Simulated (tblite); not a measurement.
Geometry relaxation of C40H20 (part 1 of 2)

C40H20 (quaterrylene), SMILES c1cc2cccc3c4ccc5c6ccc7c8cccc9cccc(c%10ccc(c%11ccc(c(c1)c23)c4c%115)c6c%107)c98, computed with GFN2-xTB geometry optimisation, gas phase (tblite 0.8.0).

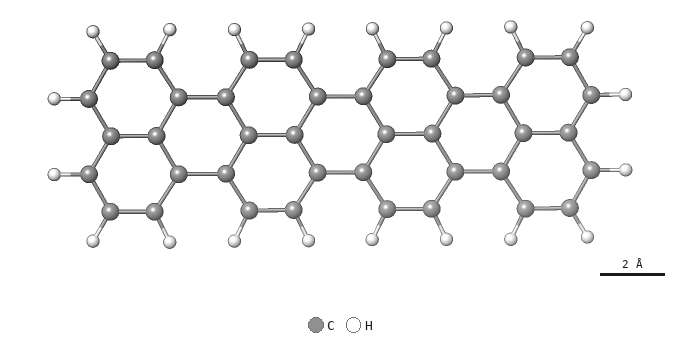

Fig. 1: The structure as given in the input (ball-and-stick view, seen at a tilt).

Input:
```
{"job": {"kind": "relax", "xc": "GFN2-xTB", "basis": "xTB"}, "charge": 0, "multiplicity": 1}
C      7.262100     2.369700    -0.161000
C      7.929300     1.167500    -0.072800
C      7.226700    -0.035700     0.037800
C      7.922000    -1.233900     0.123900
C      7.236700    -2.439700     0.236200
C      5.840600    -2.442600     0.240500
C      5.091600    -1.248900     0.148100
C      3.602500    -1.233700     0.162400
C      2.856300    -2.415800     0.261900
C      1.457900    -2.401600     0.272800
C      0.706700    -1.215800     0.177800
C     -0.732800    -1.208500     0.189500
C     -1.495500    -2.381800     0.295900
C     -2.883700    -2.379100     0.297900
C     -3.638200    -1.192300     0.209800
C     -5.074100    -1.199800     0.226500
C     -5.855600    -2.379800     0.323000
C     -7.250400    -2.369500     0.329800
C     -7.920100    -1.158200     0.239800
C     -7.200200     0.034200     0.137600
C     -7.912000     1.237000     0.043700
C     -7.230700     2.434500    -0.060700
C     -5.832900     2.440300    -0.064200
C     -5.066400     1.242900     0.019100
C     -3.625600     1.233600     0.012600
C     -2.872500     2.404200    -0.087000
C     -1.472000     2.398500    -0.099500
C     -0.721000     1.213700    -0.006500
C      0.719300     1.208400    -0.019700
C      1.481300     2.387500    -0.115800
C      2.876800     2.387800    -0.130400
C      3.607100     1.204400    -0.037800
C      5.100400     1.203600    -0.050600
C      5.865700     2.386600    -0.147100
C      5.796600    -0.025000     0.043300
C      2.889900    -0.011100     0.063500
C      1.438500    -0.006600     0.072100
C     -1.451000     0.009300     0.093300
C     -2.904700     0.009500     0.105600
C     -5.776900     0.030100     0.126400
H      7.812200     3.300200    -0.235500
H      9.026000     1.163100    -0.070300
H      9.015100    -1.251100     0.119800
H      7.787700    -3.375200     0.303400
H      5.362200    -3.410900     0.328000
H      3.324500    -3.385600     0.334800
H      0.986100    -3.372400     0.353200
H     -1.026200    -3.357200     0.369400
H     -3.360100    -3.350400     0.383400
H     -5.390200    -3.359800     0.400600
H     -7.805900    -3.303800     0.413800
H     -9.000400    -1.159200     0.244900
H     -8.997600     1.243400     0.049200
H     -7.781200     3.367000    -0.135800
H     -5.363800     3.409300    -0.152100
H     -3.334800     3.384800    -0.165100
H     -0.991900     3.363500    -0.183400
H      1.013800     3.370900    -0.196200
H      3.353900     3.355600    -0.207700
H      5.392500     3.364800    -0.227800
```

The first line tells a small driver script what to run in tblite; the rest is the geometry in Å.

Run on 4 CPU threads, shared host.

Launched with:
```bash
OMP_NUM_THREADS=4 python <driver script> task.json out
```

Output:
```
step      E/eV     max force
  0   -2610.84636    1.666
  1   -2611.05870    0.528
  2   -2611.09050    0.231
  3   -2611.10711    0.208
  4   -2611.12426    0.219
  5   -2611.14512    0.322
  6   -2611.15850    0.242
  7   -2611.16978    0.165
  8   -2611.18169    0.160
  9   -2611.19424    0.169
 10   -2611.20414    0.141
 11   -2611.21296    0.150
 12   -2611.22167    0.154
 13   -2611.23033    0.157
 14   -2611.23573    0.106
 15   -2611.23817    0.078
 16   -2611.23939    0.070
 17   -2611.24025    0.051
 18   -2611.24078    0.034
 19   -2611.24105    0.025
 20   -2611.24121    0.021
 21   -2611.24131    0.017
```

Trajectory as extended XYZ (Å, eV, eV/Å), 8 of the 22 frames kept, from step=0 to step=21:
```
60
Properties=species:S:1:pos:R:3:forces:R:3 step=0 energy=-2610.84636
C     7.2621    2.3697   -0.1610   -0.1380  -0.4310   0.0550
C     7.9293    1.1675   -0.0728    0.5030   0.8990   0.0050
C     7.2267   -0.0357    0.0378   -0.4130   0.2980  -0.1080
C     7.9220   -1.2339    0.1239    0.2150  -1.6130   0.2030
C     7.2367   -2.4397    0.2362    0.1300   0.7210  -0.1420
C     5.8406   -2.4426    0.2405   -0.2800   0.4780   0.0070
C     5.0916   -1.2489    0.1481   -0.4970  -0.8080   0.0940
C     3.6025   -1.2337    0.1624    0.6280  -0.6550  -0.0090
C     2.8563   -2.4158    0.2619   -0.5770   0.5150  -0.0280
C     1.4579   -2.4016    0.2728    0.4490   0.1900  -0.0460
C     0.7067   -1.2158    0.1778    0.8090  -0.7090   0.0710
C    -0.7328   -1.2085    0.1895   -0.6670  -0.4860   0.0490
C    -1.4955   -2.3818    0.2959   -0.2080   0.0090  -0.0630
C    -2.8837   -2.3791    0.2979    0.1620   0.2160   0.0360
C    -3.6382   -1.1923    0.2098    0.9250  -1.0370   0.0810
C    -5.0741   -1.1998    0.2265   -1.1970  -0.8340   0.0020
C    -5.8556   -2.3798    0.3230    0.5110   0.2550  -0.0010
C    -7.2504   -2.3695    0.3298   -0.0280   0.6160  -0.0110
C    -7.9201   -1.1582    0.2398    0.2220  -1.2880   0.0820
C    -7.2002    0.0342    0.1376   -0.1670   0.1100  -0.0100
C    -7.9120    1.2370    0.0437    0.1140   0.9380  -0.0900
C    -7.2307    2.4345   -0.0607    0.1530  -0.4810   0.0660
C    -5.8329    2.4403   -0.0642    0.3020  -0.6920  -0.0340
C    -5.0664    1.2429    0.0191   -0.9620   1.3590  -0.0290
C    -3.6256    1.2336    0.0126    0.6800   0.3760  -0.0450
C    -2.8725    2.4042   -0.0870    0.7960   0.1410  -0.0380
C    -1.4720    2.3985   -0.0995   -0.5340  -0.2770   0.0440
C    -0.7210    1.2137   -0.0065   -0.7150   0.8380  -0.1040
C     0.7193    1.2084   -0.0197    0.7720   0.7600  -0.0470
C     1.4813    2.3875   -0.1158    0.1660   0.0510  -0.0570
C     2.8768    2.3878   -0.1304   -0.5940  -0.1820   0.0580
C     3.6071    1.2044   -0.0378    0.9780   0.4740  -0.0770
C     5.1004    1.2036   -0.0506   -0.4570   0.9020  -0.0400
C     5.8657    2.3866   -0.1471   -0.5710  -0.3240  -0.0290
C     5.7966   -0.0250    0.0433   -0.0650  -0.1150   0.0300
C     2.8899   -0.0111    0.0635   -0.4680  -0.1210   0.0370
C     1.4385   -0.0066    0.0721    0.5880  -0.0480   0.0180
C    -1.4510    0.0093    0.0933   -0.7320  -0.2490   0.0540
C    -2.9047    0.0095    0.1056    0.5160   0.3690  -0.0320
C    -5.7769    0.0301    0.1264    0.0040  -0.2690   0.0360
H     7.8122    3.3002   -0.2355   -0.1030  -0.1110  -0.0040
H     9.0260    1.1631   -0.0703   -0.4950  -0.1130  -0.0200
H     9.0151   -1.2511    0.1198   -0.4120   0.1580  -0.0190
H     7.7877   -3.3752    0.3034   -0.1960   0.2270   0.0000
H     5.3622   -3.4109    0.3280   -0.0890   0.2380  -0.0280
H     3.3245   -3.3856    0.3348    0.1020   0.1360  -0.0050
H     0.9861   -3.3724    0.3532   -0.1100   0.2050  -0.0090
H    -1.0262   -3.3572    0.3694    0.0480   0.2570  -0.0090
H    -3.3601   -3.3504    0.3834   -0.0430   0.2830  -0.0310
H    -5.3902   -3.3598    0.4006    0.0670   0.3320  -0.0300
H    -7.8059   -3.3038    0.4138    0.2310   0.2970  -0.0440
H    -9.0004   -1.1592    0.2449    0.0240   0.1780  -0.0060
H    -8.9976    1.2434    0.0492    0.2000  -0.1560   0.0110
H    -7.7812    3.3670   -0.1358    0.1760  -0.1360   0.0170
H    -5.3638    3.4093   -0.1521    0.1550  -0.1520   0.0280
H    -3.3348    3.3848   -0.1651   -0.0370  -0.3350   0.0310
H    -0.9919    3.3635   -0.1834    0.0430  -0.1520   0.0160
H     1.0138    3.3709   -0.1962    0.0110  -0.4640   0.0550
H     3.3539    3.3556   -0.2077    0.0740  -0.2000   0.0050
H     5.3925    3.3648   -0.2278    0.0010  -0.3890   0.0530
60
Properties=species:S:1:pos:R:3:forces:R:3 step=3 energy=-2611.10711
C     7.2514    2.3641   -0.1595   -0.0820  -0.0720   0.0170
C     7.9317    1.1801   -0.0704   -0.1060  -0.0500   0.0310
C     7.2208   -0.0339    0.0343   -0.2060   0.0210  -0.0110
C     7.9207   -1.2545    0.1283   -0.1000   0.0270   0.0070
C     7.2311   -2.4320    0.2324   -0.1170   0.1030  -0.0270
C     5.8326   -2.4336    0.2416   -0.0750   0.0870   0.0040
C     5.0804   -1.2627    0.1504   -0.0190   0.0780   0.0030
C     3.6105   -1.2462    0.1611    0.0450   0.0540  -0.0180
C     2.8524   -2.4080    0.2614   -0.0690   0.0490  -0.0100
C     1.4655   -2.4012    0.2715    0.0430   0.0880  -0.0170
C     0.7208   -1.2276    0.1795    0.0580   0.0980  -0.0020
C    -0.7426   -1.2199    0.1906    0.0590   0.0910  -0.0080
C    -1.4958   -2.3848    0.2934    0.0150   0.0330  -0.0220
C    -2.8798   -2.3809    0.3003    0.0420   0.0690   0.0110
C    -3.6243   -1.2113    0.2114    0.0090   0.0460  -0.0040
C    -5.0881   -1.2153    0.2247   -0.0180   0.0700  -0.0280
C    -5.8478   -2.3797    0.3238    0.1210   0.1180  -0.0080
C    -7.2430   -2.3642    0.3310    0.0630   0.0890   0.0080
C    -7.9171   -1.1783    0.2406    0.0170   0.0150  -0.0070
C    -7.2074    0.0338    0.1375    0.0590  -0.0010  -0.0040
C    -7.9090    1.2516    0.0420    0.0480  -0.0300   0.0000
C    -7.2240    2.4300   -0.0594    0.0850  -0.0760   0.0070
C    -5.8276    2.4350   -0.0673    0.0720  -0.1320  -0.0120
C    -5.0774    1.2635    0.0205   -0.0180  -0.0330   0.0210
C    -3.6135    1.2469    0.0111   -0.0080  -0.0790   0.0080
C    -2.8603    2.4093   -0.0884    0.0820  -0.0480  -0.0050
C    -1.4757    2.3997   -0.0990   -0.0020  -0.0670   0.0030
C    -0.7326    1.2268   -0.0092    0.0620  -0.0420  -0.0060
C     0.7313    1.2226   -0.0202    0.0460  -0.1060   0.0090
C     1.4852    2.3899   -0.1182    0.0480  -0.0960  -0.0080
C     2.8721    2.3829   -0.1284   -0.0530  -0.0220   0.0100
C     3.6204    1.2142   -0.0398    0.0570  -0.0720   0.0060
C     5.0908    1.2169   -0.0506   -0.0340  -0.0690   0.0060
C     5.8534    2.3802   -0.1490   -0.0820  -0.0880  -0.0120
C     5.7886   -0.0259    0.0442   -0.0120  -0.0280   0.0040
C     2.8960   -0.0129    0.0644   -0.0570   0.0070   0.0010
C     1.4531   -0.0062    0.0730    0.0590   0.0050   0.0170
C    -1.4625    0.0074    0.0947    0.0140  -0.0360   0.0110
C    -2.9004    0.0140    0.1054   -0.0150   0.0110   0.0040
C    -5.7820    0.0279    0.1272    0.0740  -0.0280   0.0060
H     7.8034    3.2933   -0.2355   -0.1450  -0.0410  -0.0020
H     9.0149    1.1594   -0.0713   -0.1170  -0.0260  -0.0110
H     9.0039   -1.2462    0.1191   -0.1110   0.0400  -0.0030
H     7.7760   -3.3648    0.3034   -0.1400   0.0190   0.0050
H     5.3583   -3.3987    0.3266   -0.1350   0.0500  -0.0070
H     3.3263   -3.3741    0.3342    0.1010   0.0290   0.0030
H     0.9820   -3.3620    0.3527   -0.0850   0.0370   0.0010
H    -1.0221   -3.3483    0.3692    0.1380  -0.0350   0.0040
H    -3.3635   -3.3395    0.3823   -0.1110  -0.0200   0.0020
H    -5.3839   -3.3480    0.3995    0.1820  -0.0160   0.0000
H    -7.7940   -3.2910    0.4118    0.0960  -0.0100  -0.0070
H    -8.9979   -1.1536    0.2448    0.0310   0.0200   0.0010
H    -8.9903    1.2383    0.0495    0.0420  -0.0280   0.0020
H    -7.7701    3.3597   -0.1349    0.1040   0.0350   0.0030
H    -5.3567    3.3994   -0.1506    0.1760   0.0100   0.0020
H    -3.3371    3.3720   -0.1639   -0.0990   0.0180   0.0010
H    -0.9898    3.3558   -0.1826    0.1230   0.0610  -0.0010
H     1.0113    3.3557   -0.1942   -0.0920  -0.0370   0.0100
H     3.3557    3.3446   -0.2073    0.0840  -0.0500  -0.0010
H     5.3895    3.3509   -0.2257   -0.1470  -0.0450   0.0120
60
Properties=species:S:1:pos:R:3:forces:R:3 step=6 energy=-2611.15850
C     7.2283    2.3546   -0.1564    0.0080   0.0090  -0.0130
C     7.9096    1.1742   -0.0642   -0.0050   0.0520  -0.0510
C     7.1979   -0.0343    0.0317   -0.0040   0.0200   0.0660
C     7.8992   -1.2482    0.1301   -0.0200  -0.0530  -0.0450
C     7.2072   -2.4217    0.2274    0.0240  -0.0160   0.0520
C     5.8148   -2.4226    0.2432   -0.0810  -0.0480  -0.0250
C     5.0696   -1.2554    0.1518   -0.0600  -0.0200  -0.0160
C     3.6107   -1.2424    0.1578   -0.1040   0.0240   0.0350
C     2.8527   -2.4016    0.2597   -0.0090  -0.0170  -0.0090
C     1.4692   -2.3937    0.2688   -0.0710   0.0060   0.0140
C     0.7294   -1.2188    0.1801   -0.0600  -0.0370  -0.0060
C    -0.7354   -1.2156    0.1902   -0.0290  -0.0110   0.0000
C    -1.4878   -2.3848    0.2894    0.0270   0.0410   0.0400
C    -2.8734   -2.3799    0.3036   -0.0030   0.0430  -0.0420
C    -3.6200   -1.2100    0.2114    0.1290   0.0470  -0.0080
C    -5.0808   -1.2093    0.2194    0.0800   0.0060   0.0510
C    -5.8307   -2.3740    0.3238    0.0500   0.0120  -0.0160
C    -7.2245   -2.3568    0.3335   -0.0180   0.0040  -0.0250
C    -7.9108   -1.1784    0.2393    0.0830   0.0060   0.0140
C    -7.2031    0.0319    0.1368    0.1660   0.0370  -0.0050
C    -7.8990    1.2493    0.0416    0.0420   0.0400   0.0010
C    -7.2077    2.4244   -0.0587    0.0160  -0.0040  -0.0220
C    -5.8138    2.4287   -0.0718    0.0850  -0.0150   0.0550
C    -5.0714    1.2583    0.0247    0.0760  -0.0200  -0.0490
C    -3.6096    1.2460    0.0114    0.1030  -0.0740   0.0160
C    -2.8522    2.4079   -0.0901   -0.0340  -0.0580   0.0160
C    -1.4670    2.3990   -0.0994    0.0020  -0.0210  -0.0140
C    -0.7264    1.2227   -0.0109    0.0050   0.0060   0.0270
C     0.7379    1.2147   -0.0192   -0.0190   0.0110  -0.0090
C     1.4894    2.3810   -0.1207   -0.0730   0.0180   0.0310
C     2.8733    2.3761   -0.1260   -0.0260   0.0250  -0.0280
C     3.6218    1.2095   -0.0398   -0.1010  -0.0080   0.0190
C     5.0809    1.2085   -0.0496   -0.0650   0.0280  -0.0230
C     5.8352    2.3691   -0.1520   -0.0620   0.0610   0.0340
C     5.7746   -0.0273    0.0449   -0.0050   0.0190  -0.0110
C     2.9037   -0.0125    0.0650   -0.2410  -0.0100  -0.0060
C     1.4662   -0.0047    0.0760   -0.1770  -0.0370  -0.0090
C    -1.4615    0.0067    0.0965    0.0810   0.0180  -0.0200
C    -2.9006    0.0143    0.1064    0.1880  -0.0030   0.0000
C    -5.7788    0.0273    0.1281    0.1260  -0.0030  -0.0150
H     7.7728    3.2825   -0.2357   -0.0340   0.0930  -0.0010
H     8.9915    1.1521   -0.0734   -0.0760  -0.0170   0.0160
H     8.9804   -1.2366    0.1184   -0.0490   0.0150   0.0060
H     7.7434   -3.3541    0.3040   -0.0290  -0.1060  -0.0020
H     5.3337   -3.3804    0.3245   -0.1380  -0.0900   0.0130
H     3.3410   -3.3577    0.3341    0.0380  -0.0890   0.0070
H     0.9681   -3.3451    0.3521    0.0150  -0.0150  -0.0040
H    -0.9994   -3.3437    0.3690    0.0030   0.0130  -0.0150
H    -3.3798   -3.3304    0.3816    0.0780   0.0090   0.0090
H    -5.3516   -3.3370    0.3983    0.0480   0.0140  -0.0010
H    -7.7685   -3.2833    0.4096    0.0070  -0.1470   0.0240
H    -8.9914   -1.1478    0.2449    0.0400  -0.0530   0.0000
H    -8.9790    1.2312    0.0500    0.0010   0.0340  -0.0010
H    -7.7430    3.3577   -0.1335    0.0140   0.0870  -0.0040
H    -5.3263    3.3868   -0.1490    0.0530   0.0020  -0.0140
H    -3.3508    3.3619   -0.1626    0.0630   0.0250  -0.0050
H    -0.9717    3.3540   -0.1816    0.0120  -0.0150   0.0020
H     0.9961    3.3374   -0.1912    0.0200   0.0240  -0.0120
H     3.3688    3.3282   -0.2069    0.0370   0.0820  -0.0020
H     5.3628    3.3332   -0.2226   -0.1280   0.0560  -0.0170
60
Properties=species:S:1:pos:R:3:forces:R:3 step=9 energy=-2611.19424
C     7.2077    2.3548   -0.1566   -0.0970   0.1370  -0.0180
C     7.8892    1.1754   -0.0664   -0.0680   0.0300   0.0020
C     7.1798   -0.0328    0.0378    0.0120  -0.0310  -0.0430
C     7.8788   -1.2490    0.1263   -0.0580  -0.0310   0.0450
C     7.1868   -2.4216    0.2309   -0.0970  -0.1280  -0.0050
C     5.7913   -2.4229    0.2412   -0.0200  -0.0680   0.0140
C     5.0526   -1.2520    0.1504   -0.0450  -0.0330  -0.0020
C     3.5950   -1.2370    0.1599   -0.0470  -0.0680  -0.0090
C     2.8491   -2.4028    0.2581   -0.0210  -0.0790   0.0300
C     1.4656   -2.3908    0.2690    0.0110  -0.1390   0.0120
C     0.7247   -1.2197    0.1800   -0.0180  -0.0920   0.0050
C    -0.7323   -1.2146    0.1901    0.0080  -0.0690   0.0120
C    -1.4802   -2.3822    0.2920   -0.0110  -0.0860   0.0000
C    -2.8649   -2.3760    0.3006    0.0650  -0.0940   0.0120
C    -3.6010   -1.2037    0.2105   -0.0230  -0.0730   0.0140
C    -5.0614   -1.2054    0.2223    0.0600  -0.0460  -0.0060
C    -5.8120   -2.3685    0.3219   -0.0140  -0.0750   0.0170
C    -7.2096   -2.3566    0.3321    0.0980  -0.1110  -0.0020
C    -7.8939   -1.1760    0.2402    0.0680  -0.0540   0.0030
C    -7.1815    0.0345    0.1359   -0.0830  -0.0270   0.0060
C    -7.8841    1.2511    0.0413    0.0670   0.0110  -0.0100
C    -7.1900    2.4245   -0.0611    0.0720   0.1060   0.0120
C    -5.7932    2.4230   -0.0679   -0.0010   0.0820  -0.0230
C    -5.0528    1.2526    0.0214    0.0790   0.0440   0.0100
C    -3.5930    1.2372    0.0133    0.0240   0.1140  -0.0240
C    -2.8465    2.4027   -0.0894    0.0670   0.1120  -0.0050
C    -1.4616    2.3970   -0.1013    0.0170   0.0830   0.0140
C    -0.7207    1.2232   -0.0091   -0.0300   0.0720  -0.0190
C     0.7367    1.2131   -0.0195   -0.0610   0.1120   0.0060
C     1.4857    2.3785   -0.1185    0.0100   0.1170  -0.0090
C     2.8691    2.3775   -0.1280   -0.0120   0.0620   0.0030
C     3.6059    1.2050   -0.0378   -0.0750   0.0570  -0.0290
C     5.0636    1.2060   -0.0515   -0.0530   0.0320   0.0220
C     5.8129    2.3697   -0.1494   -0.0460   0.0440   0.0000
C     5.7603   -0.0263    0.0444   -0.1140  -0.0090   0.0170
C     2.8808   -0.0129    0.0650    0.1300   0.0060   0.0140
C     1.4514   -0.0072    0.0765   -0.0130   0.0340  -0.0210
C    -1.4475    0.0079    0.0954    0.0240   0.0000   0.0070
C    -2.8779    0.0141    0.1069   -0.0830  -0.0040  -0.0070
C    -5.7589    0.0266    0.1266   -0.0110   0.0140  -0.0020
H     7.7445    3.2880   -0.2361   -0.0060   0.0480  -0.0030
H     8.9668    1.1450   -0.0728    0.0650   0.0350   0.0000
H     8.9577   -1.2281    0.1185    0.0280  -0.0430  -0.0040
H     7.7144   -3.3613    0.3042   -0.0100  -0.0250   0.0000
H     5.2964   -3.3782    0.3246    0.0180   0.0190  -0.0010
H     3.3537   -3.3558    0.3346   -0.1390   0.0410  -0.0110
H     0.9595   -3.3371    0.3512    0.0120  -0.1070   0.0050
H    -0.9832   -3.3377    0.3668   -0.0590   0.0120   0.0000
H    -3.3787   -3.3221    0.3822    0.1160  -0.0040  -0.0020
H    -5.3213   -3.3268    0.3973   -0.0410   0.0100  -0.0030
H    -7.7459   -3.2950    0.4112    0.0750   0.0770  -0.0030
H    -8.9771   -1.1510    0.2451    0.1260  -0.0110   0.0020
H    -8.9672    1.2312    0.0502    0.1200   0.0330  -0.0030
H    -7.7186    3.3667   -0.1330    0.0630  -0.0490  -0.0010
H    -5.2963    3.3775   -0.1497   -0.0250  -0.0150   0.0040
H    -3.3497    3.3563   -0.1622    0.1110  -0.0340  -0.0020
H    -0.9579    3.3495   -0.1808   -0.0680  -0.0350  -0.0050
H     0.9871    3.3297   -0.1910    0.0130   0.0960  -0.0110
H     3.3807    3.3257   -0.2069   -0.1240  -0.0190   0.0000
H     5.3249    3.3281   -0.2227    0.0110   0.0170  -0.0030
```

Time and hardware: the GFN2-xTB geometry optimisation behind this (60 atoms in its input) took 0.83 s (wall time) on 4 threads of Arm Neoverse V2, with a peak memory of 0.18 GiB. The machine was shared with other jobs.
